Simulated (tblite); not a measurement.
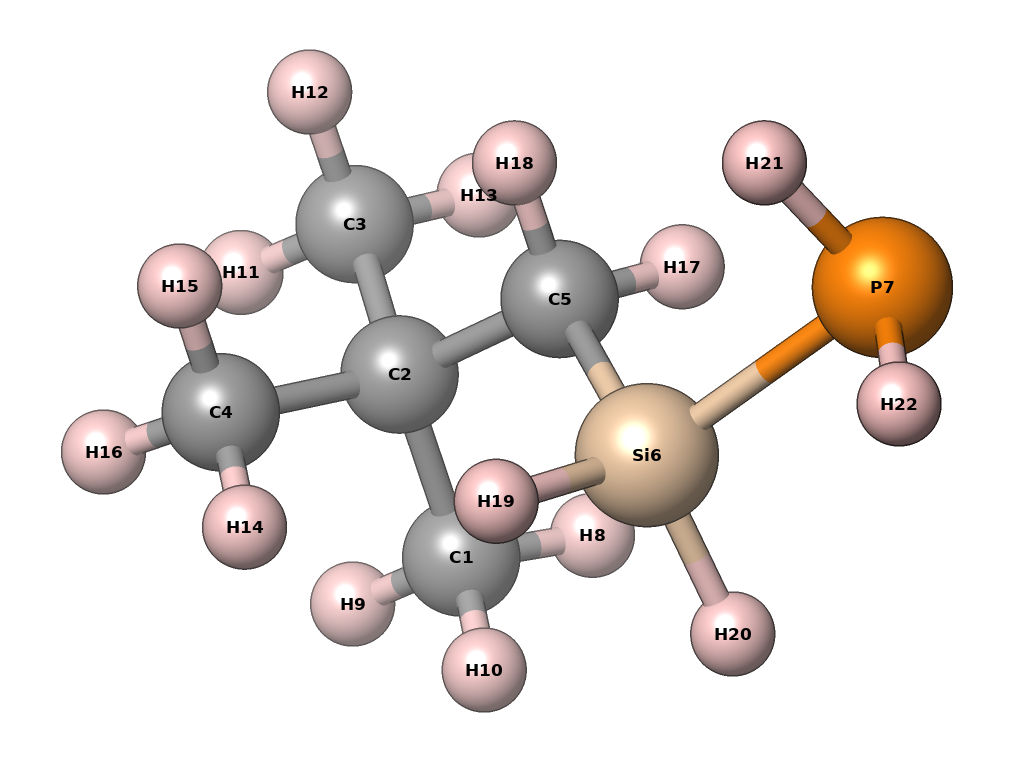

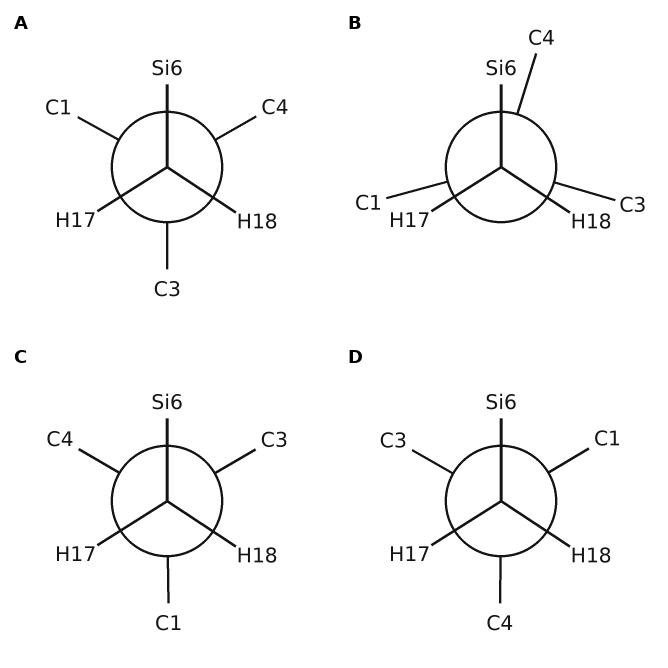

Depth is shown by fading: the farther an atom, the more it takes the colour of the background. Bonds that would overlap in a projection are set slightly apart. The geometry was computed by an optimisation with GFN2-xTB. A GFN2-xTB frequency run at this geometry shows a minimum.

### Which Newman projection shows the view along C5–C2, with C5 in front?

A. The torsion angle Si6–C5–C2–C1 is −61°, synclinal (gauche).

Run time: the GFN2-xTB harmonic vibrations run behind this (22 atoms in its input) took 1 s (wall time) on one thread of Arm Neoverse V1, with a peak memory of 0.18 GiB. The host was shared, so the time is rough.
